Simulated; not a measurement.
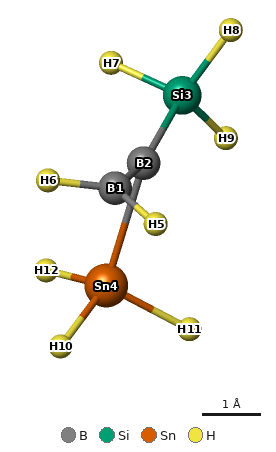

B2SnSiH8, before the relaxation. The picture is a ball-and-stick view, seen from a free direction.

The start comes from PBE-D4/def2-SVP.

These are results of RKS PBE0-D4/def2-TZVP, not measurements.

The input:
```yaml
crystal:
  periodic: [false, false, false]
  atoms:
    - {symbol: B, position_ang: [-0.798262, 1.632736, -0.576759]}
    - {symbol: B, position_ang: [-0.408903, 0.430853, 0.369000]}
    - {symbol: Si, position_ang: [-0.191614, -0.625081, 2.048905]}
    - {symbol: Sn, position_ang: [0.666141, -0.520300, -1.498296]}
    - {symbol: H, position_ang: [-1.786039, 1.603826, -1.296567]}
    - {symbol: H, position_ang: [-0.029434, 2.570392, -0.740741]}
    - {symbol: H, position_ang: [1.161036, -0.219760, 2.585935]}
    - {symbol: H, position_ang: [-1.231485, -0.318996, 3.092887]}
    - {symbol: H, position_ang: [-0.165729, -2.112525, 1.812729]}
    - {symbol: H, position_ang: [0.747600, 0.375195, -2.972067]}
    - {symbol: H, position_ang: [-0.169075, -2.004773, -1.804133]}
    - {symbol: H, position_ang: [2.282764, -0.866766, -0.986894]}
basis:
  gaussian: {orbitals: def2-TZVP}
hamiltonian: {xc: pbe0, dispersion: d4}
relax: {f_tol: 0.005, max_steps: 150}
```

Question: What does the optimiser find from here?

Answer: Over 10 accepted moves (11 points after the start) the energy falls by 0.87 kcal/mol. Largest force component: 0.37 eV/Å at the start, 0.0035 eV/Å at the end. The line search rejected the trial step at point 6 of the run, counted from 0. The largest move after the best rigid fit is that of H5, 0.095 Å. By element the largest moves are H 0.095 Å, B 0.077 Å, Sn 0.050 Å, Si 0.029 Å. Near-neighbour distances that change, for instance: B2–Sn4 2.355 → 2.314 Å, B1–H5 1.223 → 1.202 Å, Sn4–H10 1.726 → 1.706 Å, Si3–H7 1.511 → 1.492 Å. Bond angles that change, for instance: B1–B2–Si3 159.1° → 152.9°, B1–B2–Sn4 86.8° → 91.4°, B2–Sn4–H10 119.3° → 116.7°. The run took about 3 core-minutes on a shared host.

The structure at the end:

```xyz
12

B    -0.7958    1.6392   -0.5350
B    -0.3656    0.3933    0.3178
Si   -0.1988   -0.6084    2.0257
Sn    0.6908   -0.5632   -1.5059
H    -1.7944    1.6243   -1.2038
H    -0.0547    2.5745   -0.6789
H     1.1283   -0.1988    2.5705
H    -1.2511   -0.2685    3.0190
H    -0.1869   -2.0831    1.8291
H     0.7156    0.3543   -2.9439
H    -0.1141   -2.0369   -1.8171
H     2.3037   -0.8820   -1.0435
```

The end point in the same view:

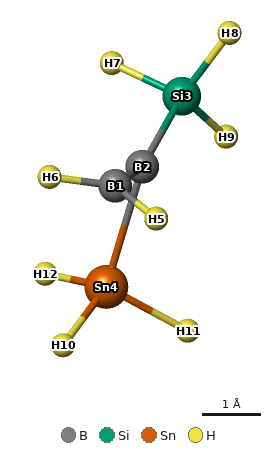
